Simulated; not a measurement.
# Bands of In₂S₂ 5 layers along high-symmetry lines in an electric field

In₂S₂ 5 layers, with a = 3.881 Å in the plane. Calculated with the PBE functional (a plane-wave cutoff of 420 eV and 12 × 12 × 1 k-points). The field stands at right angles to the layer. Each panel has its zero at its own valence-band top.

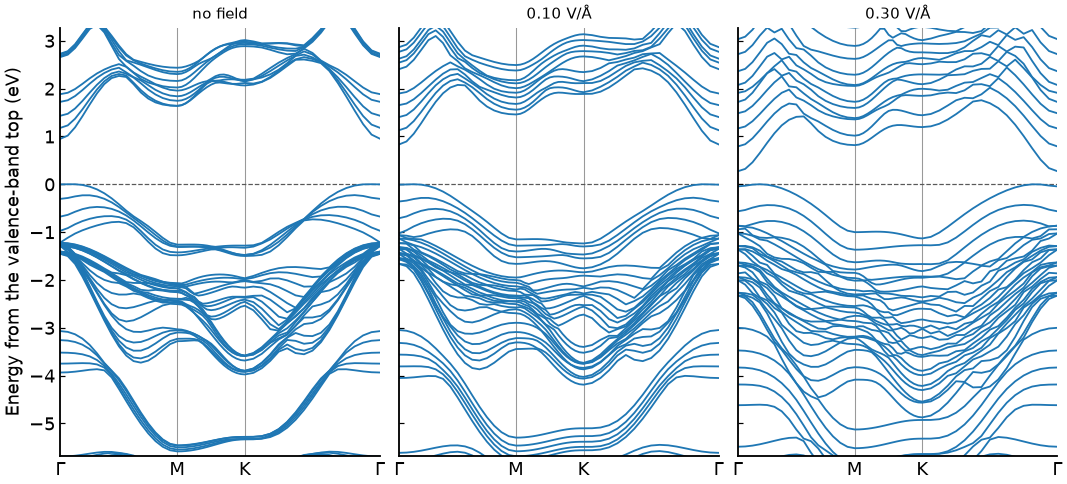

| field | gap on the path (eV) | smallest vertical gap (eV) | valence top | conduction bottom |
| --- | --- | --- | --- | --- |
| no field | 0.95 | 0.95 | between Γ and K (about 6 % of the way from Γ) | Γ |
| 0.10 V/Å | 0.83 | 0.84 | between Γ and M (about 13 % of the way from Γ) | Γ |
| 0.30 V/Å | 0.27 | 0.32 | between Γ and M (about 19 % of the way from Γ) | Γ |

The gap on this path is largest with no field, 0.95 eV, and smallest with 0.30 V/Å, 0.27 eV. Gaps from PBE tend to fall short of measured ones, often by a third or more. Spin–orbit coupling is left out.

What the underlying runs cost (PBE-D3(BJ), InS, 20 atoms, k-mesh 12×12×1, cutoff 420 eV), all on 4 threads of Arm Neoverse N1, shared host:

| run | runs | wall time |
| --- | --- | --- |
| SCF, bands and DOS | 1 | 5.4 min |
| SCF and bands | 2 | 5.7 to 6.2 min each |
